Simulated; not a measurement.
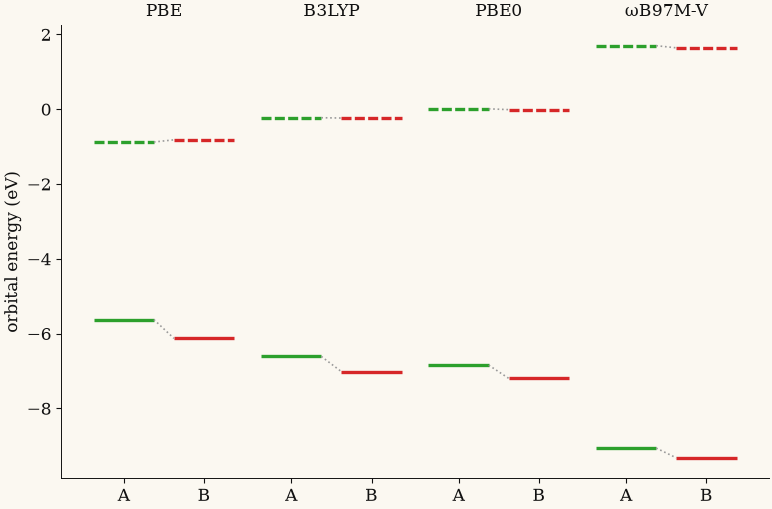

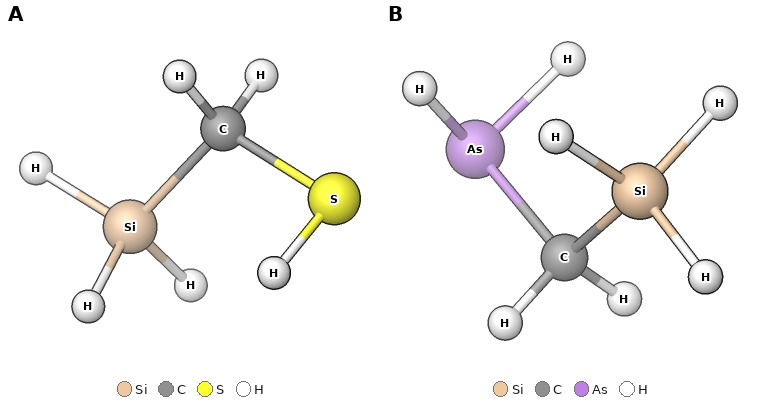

One change: A, CH₆SSi (SMILES [SiH3]CS), becomes B, CH₇AsSi (SMILES [SiH3]C[AsH2]). SH on C is replaced by AsH₂. HOMO (solid) and LUMO (dashed) computed in def2-TZVPP at PBE0-D4/def2-TZVP geometries, both minima by their frequencies, gas phase. Empty levels above zero depend strongly on the basis.

Question: What does the change do to HOMO and LUMO?

Answer: PBE: the HOMO falls by 0.50 eV, the LUMO rises by 0.06 eV, and the separation goes from 4.75 to 5.31 eV. B3LYP: the HOMO falls by 0.41 eV, the LUMO hardly moves, and the separation goes from 6.38 to 6.78 eV. PBE0: the HOMO falls by 0.36 eV, the LUMO falls by 0.02 eV, and the separation goes from 6.85 to 7.19 eV. ωB97M-V: the HOMO falls by 0.26 eV, the LUMO falls by 0.06 eV, and the separation goes from 10.76 to 10.96 eV.

Question: Do the functionals agree on the effect?

Answer: They agree on the larger shifts, and differ in sign only where the shift is under 0.1 eV; the HOMO shift lies between −0.50 and −0.26 eV and the LUMO shift between −0.06 and 0.06 eV, while the separations themselves differ by up to 6.0 eV between functionals.
